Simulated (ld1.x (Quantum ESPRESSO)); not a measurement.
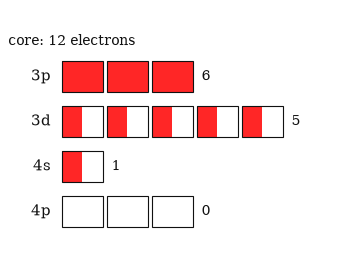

The valence shells of the reference configuration: a box for each of the 2l + 1 orbitals, shaded by the share of the shell that is filled, with the electron count at the right.

# Cr: pseudopotential generation (part 1 of 2)

Chromium (Cr, Z = 24), core [Ne] 3s2, reference valence 3p6 3d5 4s1 4p0, valence charge 12. Computed at this level: PAW potential, LDA (PZ), scalar-relativistic, made with ld1.x (Quantum ESPRESSO) 7.5.

### Input
```
 &input
   title='Cr', zed=24., rel=1, dft='PZ', iswitch=3,
   config='[Ar] 3d5 4s1 4p0 4f-2',
   nld=4, rlderiv=2.85, eminld=-5.0, emaxld=5.0, deld=0.02
 /
 &inputp
   pseudotype=3, lpaw=.true., tm=.true., lloc=-1, rcloc=0.80,
   nlcc=.true., new_core_ps=.true., rcore=0.95,
   which_augfun='BESSEL', rmatch_augfun=0.84,
   file_pseudopw='Cr.UPF', file_wfcaegen='ae.wfc', file_wfcncgen='nc.wfc', file_beta='beta', file_chi='chi', file_wfcusgen='us.wfc'
 /
7
4S  1  0   1.00   0.00  2.26  2.52  0.0
4S  1  0   0.00   1.75  2.26  2.52  0.0
3P  2  1   6.00   0.00  1.20  1.28  0.0
4P  3  1   0.00   0.00  1.20  1.28  0.0
3D  3  2   5.00   0.00  0.80  1.02  0.0
3D  3  2   0.00   1.45  0.80  1.02  0.0
4F  4  3  -2.00   0.05  2.42  2.64  0.0
 &test
   configts(1)='3p6 3d5 4s1 4p0'
 /
```

### Input of the test run
```
 &input
   title='Cr', zed=24., rel=1, dft='PZ', iswitch=2,
   config='[Ar] 3d5 4s1 4p0 4f-2'
 /
 &test
   file_pseudo='Cr.UPF', nconf=10,
   configts(1)='3p6 3d5 4s1 4p0',
   configts(2)='3p6 3d5 4s0 4p0',
   configts(3)='3p6 3d4 4s0 4p0',
   configts(4)='3p6 3d3 4s0 4p0',
   configts(5)='3p5 3d5 4s1 4p0',
   configts(6)='3p6 3d4 4s2 4p0',
   configts(7)='3p6 3d5 4s0.5 4p0',
   configts(8)='3p6 3d5.5 4s0.5 4p0',
   configts(9)='3p6 3d5 4s1 4p0', lsdts(9)=1,
   configts(10)='3p6 3d5 4s0 4p0', lsdts(10)=1
 /
```

Command:
```bash
ld1.x < Cr.in > Cr.out
```

### Output
```
     Program LD1 v.7.5

     !!!!!!!!!!!!!!!!!!! WARNING !!!!!!!!!!!!!!!!!!!!!!!
     Message from routine ld1_readin:
     US requires at least two energies per channel 4F
     !!!!!!!!!!!!!!!!!!!!!!!!!!!!!!!!!!!!!!!!!!!!!!!!!!!
     --------------------------- All-electron run ----------------------------

     Cr
     scalar relativistic calculation

     atomic number is 24.00
     dft =PZ   lsd =0 sic =0 latt =0  beta=0.20 tr2=1.0E-14
     Exchange-correlation= PZ
                           (   1   1   0   0   0   0   0)
     mesh =1183 r(mesh) =  99.18097 a.u. xmin = -7.00 dx = 0.01250
     1 Ry =  13.60569312 eV, c = 137.03599908

     n l     nl                  e(Ry)          e(Ha)          e(eV)
     1 0     1S 1( 2.00)      -431.1969      -215.5985     -5866.7332
     2 0     2S 1( 2.00)       -48.9119       -24.4560      -665.4807
     2 1     2P 1( 6.00)       -41.1822       -20.5911      -560.3124
     3 0     3S 1( 2.00)        -5.4065        -2.7033       -73.5597
     3 1     3P 1( 6.00)        -3.3330        -1.6665       -45.3484
     3 2     3D 1( 5.00)        -0.2301        -0.1151        -3.1307
     4 0     4S 1( 1.00)        -0.3086        -0.1543        -4.1985
     4 1     4P 1( 0.00)        -0.0795        -0.0398        -1.0823

     final scf error:  9.3E-15 reached in  26 iterations

     Etot =   -2096.955018 Ry,   -1048.477509 Ha,  -28530.526465 eV

     Ekin =    2117.105791 Ry,    1058.552896 Ha,   28804.691704 eV
     Encl =   -5008.495059 Ry,   -2504.247529 Ha,  -68144.046779 eV
     Eh   =     887.467099 Ry,     443.733550 Ha,   12074.605009 eV
     Exc  =     -93.032849 Ry,     -46.516425 Ha,   -1265.776399 eV

     normalization and overlap integrals

     s(1S/1S) =  1.000000  <r> =   0.0637  <r2> =    0.0055  r(max) =   0.0417
     s(2S/2S) =  1.000000  <r> =   0.2939  <r2> =    0.1021  r(max) =   0.2428
     s(2P/2P) =  1.000000  <r> =   0.2602  <r2> =    0.0834  r(max) =   0.1988
     s(3S/3S) =  1.000000  <r> =   0.9036  <r2> =    0.9446  r(max) =   0.7764
     s(3P/3P) =  1.000000  <r> =   0.9672  <r2> =    1.1077  r(max) =   0.7961
     s(3D/3D) =  1.000000  <r> =   1.5117  <r2> =    3.2908  r(max) =   0.8369
     s(4S/4S) =  1.000000  <r> =   3.3938  <r2> =   13.4272  r(max) =   2.7441
     s(4P/4P) =  1.000000  <r> =   5.0376  <r2> =   30.4238  r(max) =   3.8457

     ------------------------ End of All-electron run ------------------------

     --------------------- Generating PAW atomic setup --------------------

      Generating local potential from pseudized AE potential:
      Matching radius rcloc =   0.8000

      Local pseudo, rcloc= 0.796 Estimated cut-off energy=    38.59 Ry

      Computing core charge for nlcc:

       r > 0.96 : true rho core
      Core charge pseudized with two Bessel functions
      Integrated core pseudo-charge :   2.78
      Wfc-us  4S rcutus= 2.514  Estimated cut-off energy=     6.86 Ry
      Wfc-us  4S rcutus= 2.514  Estimated cut-off energy=    11.01 Ry
      Wfc-us  3P rcutus= 1.280  Estimated cut-off energy=    49.60 Ry
      Wfc-us  4P rcutus= 1.280  Estimated cut-off energy=    76.58 Ry
      Wfc-us  3D rcutus= 1.022  Estimated cut-off energy=   107.27 Ry
      Wfc-us  3D rcutus= 1.022  Estimated cut-off energy=   112.92 Ry
      Wfc-us  4F rcutus= 2.643  Estimated cut-off energy=    19.77 Ry

     Required augmentation: BESSEL   radius:    0.840000
     Suggested rho cutoff for augmentation: 215.28 Ry

     Estimated PAW energy = -193.631167 Ryd

     The PAW screened D coefficients
     0.63838     0.93042     0.00000     0.00000     0.00000     0.00000
     0.00000
     0.93042     1.39162     0.00000     0.00000     0.00000     0.00000
     0.00000
     0.00000     0.00000     2.23788     0.45771     0.00000     0.00000
     0.00000
     0.00000     0.00000     0.45771     0.08543     0.00000     0.00000
     0.00000
     0.00000     0.00000     0.00000     0.00000    -0.58872    -0.48018
     0.00000
     0.00000     0.00000     0.00000     0.00000    -0.48018    -0.37817
     0.00000
     0.00000     0.00000     0.00000     0.00000     0.00000     0.00000
    -0.00099

     The PAW descreened D coefficients (US)
    -1.36006    -2.03092     0.00000     0.00000     0.00000     0.00000
     0.00000
    -2.03092    -2.96812     0.00000     0.00000     0.00000     0.00000
     0.00000
     0.00000     0.00000     3.00472     0.37875     0.00000     0.00000
     0.00000
     0.00000     0.00000     0.37875     0.03727     0.00000     0.00000
     0.00000
     0.00000     0.00000     0.00000     0.00000     1.66401     1.64743
     0.00000
     0.00000     0.00000     0.00000     0.00000     1.64743     1.61799
     0.00000
     0.00000     0.00000     0.00000     0.00000     0.00000     0.00000
    -0.09725

     ------------------- End of pseudopotential generation -------------------

     --------------------------- All-electron run ----------------------------

     Cr
     scalar relativistic calculation

     atomic number is 24.00
     dft = SLA  PZ   NOGX NOGC   lsd =0 sic =0 latt =0  beta=0.20 tr2=1.0E-14
     Exchange-correlation=  SLA  PZ   NOGX NOGC
                           (   1   1   0   0   0   0   0)
     mesh =1183 r(mesh) =  99.18097 a.u. xmin = -7.00 dx = 0.01250
     1 Ry =  13.60569312 eV, c = 137.03599908

     n l     nl                  e(Ry)          e(Ha)          e(eV)
     1 0     1S 1( 2.00)      -431.1969      -215.5985     -5866.7332
     2 0     2S 1( 2.00)       -48.9119       -24.4560      -665.4807
     2 1     2P 1( 6.00)       -41.1822       -20.5911      -560.3124
     3 0     3S 1( 2.00)        -5.4065        -2.7033       -73.5597
     3 1     3P 1( 6.00)        -3.3330        -1.6665       -45.3484
     3 2     3D 1( 5.00)        -0.2301        -0.1151        -3.1307
     4 0     4S 1( 1.00)        -0.3086        -0.1543        -4.1985
     4 1     4P 1( 0.00)        -0.0795        -0.0398        -1.0823

     final scf error:  9.3E-15 reached in  26 iterations

     Etot =   -2096.955018 Ry,   -1048.477509 Ha,  -28530.526465 eV

     Ekin =    2117.105791 Ry,    1058.552896 Ha,   28804.691704 eV
     Encl =   -5008.495059 Ry,   -2504.247529 Ha,  -68144.046779 eV
     Eh   =     887.467099 Ry,     443.733550 Ha,   12074.605009 eV
     Exc  =     -93.032849 Ry,     -46.516425 Ha,   -1265.776399 eV

     normalization and overlap integrals

     s(1S/1S) =  1.000000  <r> =   0.0637  <r2> =    0.0055  r(max) =   0.0417
     s(2S/2S) =  1.000000  <r> =   0.2939  <r2> =    0.1021  r(max) =   0.2428
     s(2P/2P) =  1.000000  <r> =   0.2602  <r2> =    0.0834  r(max) =   0.1988
     s(3S/3S) =  1.000000  <r> =   0.9036  <r2> =    0.9446  r(max) =   0.7764
     s(3P/3P) =  1.000000  <r> =   0.9672  <r2> =    1.1077  r(max) =   0.7961
     s(3D/3D) =  1.000000  <r> =   1.5117  <r2> =    3.2908  r(max) =   0.8369
     s(4S/4S) =  1.000000  <r> =   3.3938  <r2> =   13.4272  r(max) =   2.7441
     s(4P/4P) =  1.000000  <r> =   5.0376  <r2> =   30.4238  r(max) =   3.8457

     ------------------------ End of All-electron run ------------------------

     Computing logarithmic derivative in   2.86686
     Computing logarithmic derivative in   2.86686
     Computing the partial wave expansion
     R is outside the sphere for l=    0 j= 0.00
     R is outside the sphere for l=    0 j= 0.00
     R is outside the sphere for l=    1 j= 0.00
     R is outside the sphere for l=    1 j= 0.00
     R is outside the sphere for l=    2 j= 0.00
     R is outside the sphere for l=    2 j= 0.00
     R is outside the sphere for l=    3 j= 0.00

     ---------------------- Testing the pseudopotential ----------------------

     Cr
     scalar relativistic calculation

     atomic number is 24.00   valence charge is 12.00
     dft = SLA  PZ   NOGX NOGC   lsd =0 sic =0 latt =0  beta=0.20 tr2=1.0E-14
     mesh =1183 r(mesh) =  99.18097 xmin = -7.00 dx = 0.01250

     n l     nl             e AE (Ry)        e PS (Ry)    De AE-PS (Ry)
     2 1     3P   1( 6.00)       -3.33304       -3.33308        0.00003
     3 2     3D   1( 5.00)       -0.23010       -0.23012        0.00001
     1 0     4S   1( 1.00)       -0.30859       -0.30860        0.00001
     3 1     4P   1( 0.00)       -0.07955       -0.07955        0.00001

     eps = 2.3E-15  iter =  6

     Etot =   -2096.955018 Ry,   -1048.477509 Ha,  -28530.526465 eV
     Etotps =  -193.631154 Ry,     -96.815577 Ha,   -2634.486067 eV

     Ekin =     158.081754 Ry,      79.040877 Ha,    2150.811840 eV
     Encl =    -361.799113 Ry,    -180.899557 Ha,   -4922.527706 eV
     Ehrt =     103.119020 Ry,      51.559510 Ha,    1403.005736 eV
     Ecxc =     -93.032815 Ry,     -46.516408 Ha,   -1265.775936 eV
     (Ecc =      -3.410907 Ry,      -1.705454 Ha,     -46.407757 eV)

     ---------------------- End of pseudopotential test ----------------------
```

### Output of the test run (extracts)
```
     ---------------------- Testing the pseudopotential ----------------------

     Cr
     scalar relativistic calculation

     atomic number is 24.00   valence charge is 12.00
     dft =SLA  PZ   NOGX NOGC   lsd =0 sic =0 latt =0  beta=0.20 tr2=1.0E-14
     mesh =1183 r(mesh) =  99.18097 xmin = -7.00 dx = 0.01250

     n l     nl             e AE (Ry)        e PS (Ry)    De AE-PS (Ry)
     2 1     3P   1( 6.00)       -3.33304       -3.33308        0.00003
     3 2     3D   1( 5.00)       -0.23010       -0.23012        0.00001
     1 0     4S   1( 1.00)       -0.30859       -0.30860        0.00001
     3 1     4P   1( 0.00)       -0.07955       -0.07955        0.00001

     eps = 2.3E-15  iter =  6

     Etot =   -2096.955018 Ry,   -1048.477509 Ha,  -28530.526465 eV
     Etotps =  -193.631154 Ry,     -96.815577 Ha,   -2634.486067 eV

     Ekin =     158.081754 Ry,      79.040877 Ha,    2150.811840 eV
     Encl =    -361.799113 Ry,    -180.899557 Ha,   -4922.527706 eV
     Ehrt =     103.119020 Ry,      51.559510 Ha,    1403.005736 eV
     Ecxc =     -93.032815 Ry,     -46.516408 Ha,   -1265.775936 eV
     (Ecc =      -3.410907 Ry,      -1.705454 Ha,     -46.407757 eV)

     ---------------------- End of pseudopotential test ----------------------

     ---------------------- Testing the pseudopotential ----------------------

     Cr
     scalar relativistic calculation

     atomic number is 24.00   valence charge is 12.00
     dft =SLA  PZ   NOGX NOGC   lsd =0 sic =0 latt =0  beta=0.20 tr2=1.0E-14
     mesh =1183 r(mesh) =  99.18097 xmin = -7.00 dx = 0.01250

     n l     nl             e AE (Ry)        e PS (Ry)    De AE-PS (Ry)
     2 1     3P   1( 6.00)       -3.85563       -3.85568        0.00006
     3 2     3D   1( 5.00)       -0.74693       -0.74685       -0.00009
     1 0     4S   1( 0.00)       -0.74880       -0.74191       -0.00689  !
     3 1     4P   1( 0.00)       -0.44851       -0.44839       -0.00012

     eps = 3.7E-15  iter = 13

     Etot =   -2096.430209 Ry,   -1048.215105 Ha,  -28523.386080 eV
     Etotps =  -193.108743 Ry,     -96.554371 Ha,   -2627.378290 eV
     dEtot_ae =       0.524809 Ry
     dEtot_ps =       0.522412 Ry,   Delta E=       0.002397 Ry

     Ekin =     157.352128 Ry,      78.676064 Ha,    2140.884772 eV
     Encl =    -354.808408 Ry,    -177.404204 Ha,   -4827.414318 eV
     Ehrt =      97.108127 Ry,      48.554064 Ha,    1321.223380 eV
     Ecxc =     -92.760590 Ry,     -46.380295 Ha,   -1262.072125 eV
     (Ecc =      -3.410907 Ry,      -1.705454 Ha,     -46.407757 eV)

     ---------------------- End of pseudopotential test ----------------------

     ---------------------- Testing the pseudopotential ----------------------

     Cr
     scalar relativistic calculation

     atomic number is 24.00   valence charge is 12.00
     dft =SLA  PZ   NOGX NOGC   lsd =0 sic =0 latt =0  beta=0.20 tr2=1.0E-14
     mesh =1183 r(mesh) =  99.18097 xmin = -7.00 dx = 0.01250

     n l     nl             e AE (Ry)        e PS (Ry)    De AE-PS (Ry)
     2 1     3P   1( 6.00)       -4.88315       -4.88749        0.00434
     3 2     3D   1( 4.00)       -1.70088       -1.70424        0.00335
     1 0     4S   1( 0.00)       -1.37919       -1.37117       -0.00802  !
     3 1     4P   1( 0.00)       -0.98866       -0.98864       -0.00002

     eps = 6.7E-16  iter = 15

     Etot =   -2095.229013 Ry,   -1047.614506 Ha,  -28507.042973 eV
     Etotps =  -191.906383 Ry,     -95.953191 Ha,   -2611.019353 eV
     dEtot_ae =       1.726005 Ry
     dEtot_ps =       1.724772 Ry,   Delta E=       0.001233 Ry

     Ekin =     156.111689 Ry,      78.055844 Ha,    2124.007731 eV
     Encl =    -342.488260 Ry,    -171.244130 Ha,   -4659.790167 eV
     Ehrt =      86.400514 Ry,      43.200257 Ha,    1175.538877 eV
     Ecxc =     -91.930325 Ry,     -45.965163 Ha,   -1250.775794 eV
     (Ecc =      -3.410907 Ry,      -1.705454 Ha,     -46.407757 eV)

     ---------------------- End of pseudopotential test ----------------------

     ---------------------- Testing the pseudopotential ----------------------

     Cr
     scalar relativistic calculation

     atomic number is 24.00   valence charge is 12.00
     dft =SLA  PZ   NOGX NOGC   lsd =0 sic =0 latt =0  beta=0.20 tr2=1.0E-14
     mesh =1183 r(mesh) =  99.18097 xmin = -7.00 dx = 0.01250

     n l     nl             e AE (Ry)        e PS (Ry)    De AE-PS (Ry)
     2 1     3P   1( 6.00)       -6.15181       -6.16763        0.01582  !
     3 2     3D   1( 3.00)       -2.89523       -2.90894        0.01371  !
     1 0     4S   1( 0.00)       -2.12846       -2.12597       -0.00249
     3 1     4P   1( 0.00)       -1.65555       -1.65743        0.00188

     eps = 2.2E-15  iter =  9

     Etot =   -2092.948657 Ry,   -1046.474329 Ha,  -28476.017156 eV
     Etotps =  -189.618177 Ry,     -94.809088 Ha,   -2579.886726 eV
     dEtot_ae =       4.006360 Ry
     dEtot_ps =       4.012978 Ry,   Delta E=      -0.006617 Ry

     Ekin =     153.573469 Ry,      76.786735 Ha,    2089.473496 eV
     Encl =    -326.629055 Ry,    -163.314527 Ha,   -4444.014684 eV
     Ehrt =      74.224647 Ry,      37.112324 Ha,    1009.877773 eV
     Ecxc =     -90.787239 Ry,     -45.393619 Ha,   -1235.223310 eV
     (Ecc =      -3.410907 Ry,      -1.705454 Ha,     -46.407757 eV)

     ---------------------- End of pseudopotential test ----------------------

     ---------------------- Testing the pseudopotential ----------------------

     Cr
     scalar relativistic calculation

     atomic number is 24.00   valence charge is 12.00
     dft =SLA  PZ   NOGX NOGC   lsd =0 sic =0 latt =0  beta=0.20 tr2=1.0E-14
     mesh =1183 r(mesh) =  99.18097 xmin = -7.00 dx = 0.01250

     n l     nl             e AE (Ry)        e PS (Ry)    De AE-PS (Ry)
     2 1     3P   1( 5.00)       -4.29264       -4.29405        0.00141
     3 2     3D   1( 5.00)       -1.10394       -1.10401        0.00008
     1 0     4S   1( 1.00)       -0.87030       -0.87437        0.00406
     3 1     4P   1( 0.00)       -0.53671       -0.53561       -0.00111

     eps = 6.1E-15  iter = 17

     Etot =   -2093.172110 Ry,   -1046.586055 Ha,  -28479.057385 eV
     Etotps =  -189.846704 Ry,     -94.923352 Ha,   -2582.995998 eV
     dEtot_ae =       3.782908 Ry
     dEtot_ps =       3.784450 Ry,   Delta E=      -0.001543 Ry

     Ekin =     152.974226 Ry,      76.487113 Ha,    2081.320368 eV
     Encl =    -343.501004 Ry,    -171.750502 Ha,   -4673.569247 eV
     Ehrt =      92.685039 Ry,      46.342519 Ha,    1261.044196 eV
     Ecxc =     -92.004965 Ry,     -46.002482 Ha,   -1251.791315 eV
     (Ecc =      -3.410907 Ry,      -1.705454 Ha,     -46.407757 eV)

     ---------------------- End of pseudopotential test ----------------------

     ---------------------- Testing the pseudopotential ----------------------

     Cr
     scalar relativistic calculation

     atomic number is 24.00   valence charge is 12.00
     dft =SLA  PZ   NOGX NOGC   lsd =0 sic =0 latt =0  beta=0.20 tr2=1.0E-14
     mesh =1183 r(mesh) =  99.18097 xmin = -7.00 dx = 0.01250

     n l     nl             e AE (Ry)        e PS (Ry)    De AE-PS (Ry)
     2 1     3P   1( 6.00)       -3.61405       -3.60817       -0.00588  !
     3 2     3D   1( 4.00)       -0.45724       -0.45241       -0.00483
     1 0     4S   1( 2.00)       -0.37333       -0.37661        0.00328
     3 1     4P   1( 0.00)       -0.11076       -0.10839       -0.00237

     eps = 5.6E-15  iter = 24

     Etot =   -2096.959256 Ry,   -1048.479628 Ha,  -28530.584135 eV
     Etotps =  -193.639213 Ry,     -96.819606 Ha,   -2634.595706 eV
     dEtot_ae =      -0.004239 Ry
     dEtot_ps =      -0.008058 Ry,   Delta E=       0.003820 Ry

     Ekin =     158.396619 Ry,      79.198310 Ha,    2155.095792 eV
     Encl =    -359.598169 Ry,    -179.799084 Ha,   -4892.582332 eV
     Ehrt =     100.285281 Ry,      50.142640 Ha,    1364.450754 eV
     Ecxc =     -92.722944 Ry,     -46.361472 Ha,   -1261.559920 eV
     (Ecc =      -3.410907 Ry,      -1.705454 Ha,     -46.407757 eV)

     ---------------------- End of pseudopotential test ----------------------

     ---------------------- Testing the pseudopotential ----------------------

     Cr
     scalar relativistic calculation

     atomic number is 24.00   valence charge is 12.00
     dft =SLA  PZ   NOGX NOGC   lsd =0 sic =0 latt =0  beta=0.20 tr2=1.0E-14
     mesh =1183 r(mesh) =  99.18097 xmin = -7.00 dx = 0.01250

     n l     nl             e AE (Ry)        e PS (Ry)    De AE-PS (Ry)
     2 1     3P   1( 6.00)       -3.58061       -3.58119        0.00058
     3 2     3D   1( 5.00)       -0.47606       -0.47648        0.00042
     1 0     4S   1( 0.50)       -0.52289       -0.52078       -0.00211
     3 1     4P   1( 0.00)       -0.25722       -0.25749        0.00027

     eps = 3.7E-15  iter = 11

     Etot =   -2096.747878 Ry,   -1048.373939 Ha,  -28527.708181 eV
     Etotps =  -193.424398 Ry,     -96.712199 Ha,   -2631.672999 eV
     dEtot_ae =       0.207140 Ry
     dEtot_ps =       0.206757 Ry,   Delta E=       0.000383 Ry

     Ekin =     157.789042 Ry,      78.894521 Ha,    2146.829277 eV
     Encl =    -358.515657 Ry,    -179.257829 Ha,   -4877.854014 eV
     Ehrt =     100.200896 Ry,      50.100448 Ha,    1363.302647 eV
     Ecxc =     -92.898678 Ry,     -46.449339 Ha,   -1263.950909 eV
     (Ecc =      -3.410907 Ry,      -1.705454 Ha,     -46.407757 eV)

     ---------------------- End of pseudopotential test ----------------------
```

(Continued in part 2.) Outcome of the run: generated, but the overlap operator is not positive, so unusable.

The calculation behind this took 2.1 s of wall time on one thread (processor not recorded).
